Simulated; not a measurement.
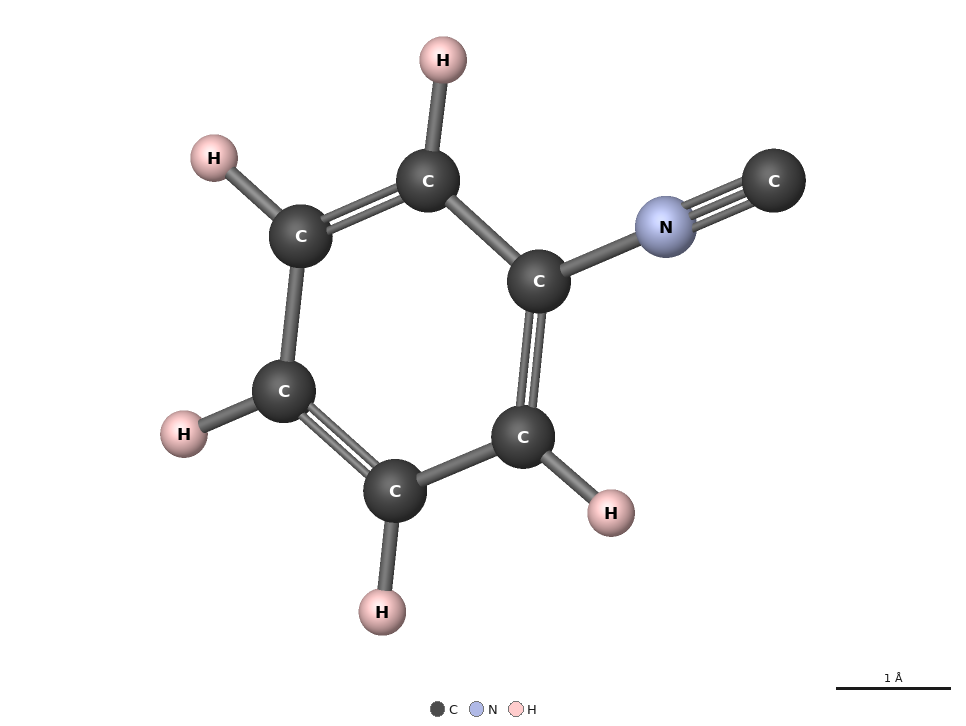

Starting geometry of the run.

Input:

```yaml
crystal:
  periodic: [false, false, false]
  atoms:
    - {symbol: C, position_ang: [1.834502, -1.063880, 2.905969]}
    - {symbol: N, position_ang: [1.238733, -0.718823, 1.962209]}
    - {symbol: C, position_ang: [0.536483, -0.311504, 0.849963]}
    - {symbol: C, position_ang: [0.153619, 1.020057, 0.729550]}
    - {symbol: C, position_ang: [-0.551683, 1.422120, -0.391141]}
    - {symbol: C, position_ang: [-0.872971, 0.506660, -1.383061]}
    - {symbol: C, position_ang: [-0.486567, -0.819660, -1.253619]}
    - {symbol: C, position_ang: [0.219179, -1.236734, -0.138685]}
    - {symbol: H, position_ang: [0.413065, 1.720254, 1.513396]}
    - {symbol: H, position_ang: [-0.851987, 2.458519, -0.489170]}
    - {symbol: H, position_ang: [-1.425323, 0.827333, -2.258233]}
    - {symbol: H, position_ang: [-0.735950, -1.536960, -2.026410]}
    - {symbol: H, position_ang: [0.528891, -2.267369, -0.020768]}
basis:
  gaussian: {orbitals: "6-31G*"}
hamiltonian: {xc: {name: revPBE}, dispersion: d3bj}
md: {timestep: 0.5 fs, n_steps: 30, ensemble: nvt_langevin, temperature: 700, initial_velocities: maxwell_boltzmann, friction: 0.01, seed: 569}
```

It was started with:

```sh
dft run in.yaml --threads 2 --pin off --events-out ev --progress --plain --max-ram 32768MiB --backend cpu
```

Output (its end):

```
mean field -8825.97386917 eV, -324.3485572322 hartree, gradient 2.0e-5 eV, S^2 0.000000; 1 other end points of the search recorded, 0 dependent functions left out
the calculation of the forces begins
reference -8825.97390123 eV, -324.3485584101 hartree; 27, 27 occupied and 103, 103 virtual orbitals, 1529 factors
md step    30: t =    15.00 fs  T =   365.0 K  F+E_penalty+E_count = -8826.91102682 eV  E_kin = 0.613265 eV  (56 SCF iters, 3 dispersion substeps)
Total energy: -8826.91105888 eV, -324.3829983185 hartree
Atom 0 at     1.849236    -1.211203     2.847538 Å, force     1.215692    -0.865514     1.679202 eV/Å
Atom 1 at     1.203742    -0.702445     2.006588 Å, force    -1.668294     1.136109    -1.837534 eV/Å
Atom 2 at     0.456248    -0.244748     0.916035 Å, force     0.508550    -0.222014    -1.100076 eV/Å
Atom 3 at     0.079330     1.147687     0.796020 Å, force     1.102767    -2.526431     0.644559 eV/Å
Atom 4 at    -0.530040     1.457034    -0.396736 Å, force    -2.024291     0.397198    -1.834641 eV/Å
Atom 5 at    -0.965606     0.451645    -1.346358 Å, force     2.259633    -0.321930     0.201762 eV/Å
Atom 6 at    -0.355833    -0.864250    -1.353620 Å, force    -2.137925     0.803104    -0.347601 eV/Å
Atom 7 at     0.314987    -1.201802    -0.180364 Å, force     0.631656     0.040577     1.627298 eV/Å
Atom 8 at     0.364678     1.797751     1.629663 Å, force    -0.172654     0.305655    -0.346296 eV/Å
Atom 9 at    -0.809335     2.502049    -0.661072 Å, force     0.026884    -0.459296     0.432742 eV/Å
Atom 10 at    -1.541732     0.743795    -2.216039 Å, force    -0.209344     0.300479    -0.226600 eV/Å
Atom 11 at    -0.640692    -1.590409    -2.210751 Å, force     0.747838     0.972261     1.474749 eV/Å
Atom 12 at     0.768713    -2.194873     0.029634 Å, force    -0.280513     0.439803    -0.367565 eV/Å
Dipole moment:    -0.420466     0.298871    -0.657209 e Å
```

The run converged.

Run time: the run behind this (13 atoms in its input) took 67 s of wall time on 2 threads of AMD EPYC 7R13. The host was shared, and the program was a development build.
